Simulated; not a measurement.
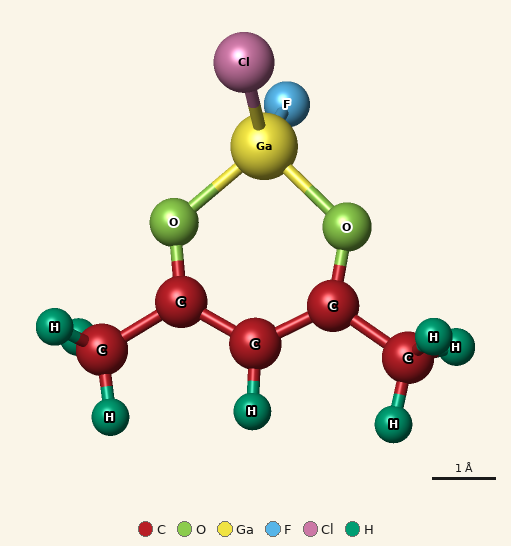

The structure as given in the input (ball-and-stick view, seen at a tilt). Sticks mark near contacts. Bond lengths as drawn: Cl–Ga 2.13 Å, C–C 1.39 to 1.49 Å, C–H 1.08 to 1.09 Å, C–O 1.28 Å, F–Ga 1.75 Å and Ga–O 1.89 Å.

# C5H7ClFGaO2 (charge +1): single-point calculation

The run: single-point calculation of C5H7ClFGaO2, charge +1, multiplicity 2. Method and program: UKS LC-wPBE/def2-TZVP.

The geometry comes from this level: PBE0-D4/def2-TZVP.

**Input**
```yaml
crystal:
  periodic: [false, false, false]
  atoms:
    - {symbol: C, position_ang: [1.647077, -1.717166, -1.196981]}
    - {symbol: C, position_ang: [0.969989, -0.698546, -0.345001]}
    - {symbol: C, position_ang: [-0.367529, -0.372931, -0.570237]}
    - {symbol: C, position_ang: [-1.103322, 0.557430, 0.163813]}
    - {symbol: C, position_ang: [-2.532809, 0.814769, -0.171352]}
    - {symbol: O, position_ang: [-0.652984, 1.244011, 1.141495]}
    - {symbol: Ga, position_ang: [1.115101, 1.117662, 1.791624]}
    - {symbol: F, position_ang: [1.060734, 0.384773, 3.379875]}
    - {symbol: Cl, position_ang: [2.168566, 2.955010, 1.550814]}
    - {symbol: O, position_ang: [1.708258, -0.186389, 0.562099]}
    - {symbol: H, position_ang: [0.987854, -2.126139, -1.959783]}
    - {symbol: H, position_ang: [2.016405, -2.523382, -0.558576]}
    - {symbol: H, position_ang: [2.519718, -1.260259, -1.669961]}
    - {symbol: H, position_ang: [-0.874696, -0.883970, -1.375246]}
    - {symbol: H, position_ang: [-2.877231, 0.216416, -1.012252]}
    - {symbol: H, position_ang: [-3.146061, 0.602102, 0.707670]}
    - {symbol: H, position_ang: [-2.658268, 1.876308, -0.398001]}
basis:
  gaussian: {orbitals: def2-TZVP}
total_charge: 1
magnetization: {spin_polarized: true, initial_magnetization: 1}
hamiltonian: {xc: {name: LC-wPBE}}
smearing: {width: 0.1}
```

Machine: 4 CPU threads, shared host.

Launch command:
```bash
dft run in.yaml --threads 4 --pin off --events-out ev --progress --plain --max-ram 46080MiB --backend cuda --devices 0, --max-vram 37GiB
```

**Output**
```
Error: YAML parse error: error: line 26 column 1: unknown field `smearing`, expected one of crystal, accuracy, basis, kpoints, hamiltonian, magnetization, projection, total_charge, correlation, batch, efield, external_charges, scf, relax, neb, saddle, md, ramp, phonons, dielectric, real_time, elastic, magnetic_configurations, gw, evaluate, workflow, output, checkpoint, execution
  --> <input>:26:1
   |
24 | magnetization: {spin_polarized: true, initial_magnetization: 1}
25 | hamiltonian: {xc: {name: LC-wPBE}}
26 | smearing: {width: 0.1}
   | ^ unknown field `smearing`, expected one of crystal, accuracy, basis, kpoints, hamiltonian, magnetization, projection, total_charge, correlation, batch, efield, external_charges, scf, relax, neb, saddle, md, ramp, phonons, dielectric, real_time, elastic, magnetic_configurations, gw, evaluate, workflow, output, checkpoint, execution
```

**Outcome**

- outcome: refused by the program

**Diagnosis**

A setting was made wrong on purpose: key. The program refused the input: “YAML parse error: error: line 26 column 1: unknown field `smearing`, expected one of crystal, accuracy, basis, kpoints, hamiltonian, magnetization, projection, total_charge, correlation, batch, efield, external_charges, scf, relax, neb, saddle, md, ramp, phonons, dielectric, real_time, elastic, …”

The run behind this (17 atoms in its input) lasted 0.05 s of wall time on one NVIDIA H100 GPU, with 4 threads of AMD EPYC 7R13. The machine and GPU were shared, so the time is rough. The program was a development build.
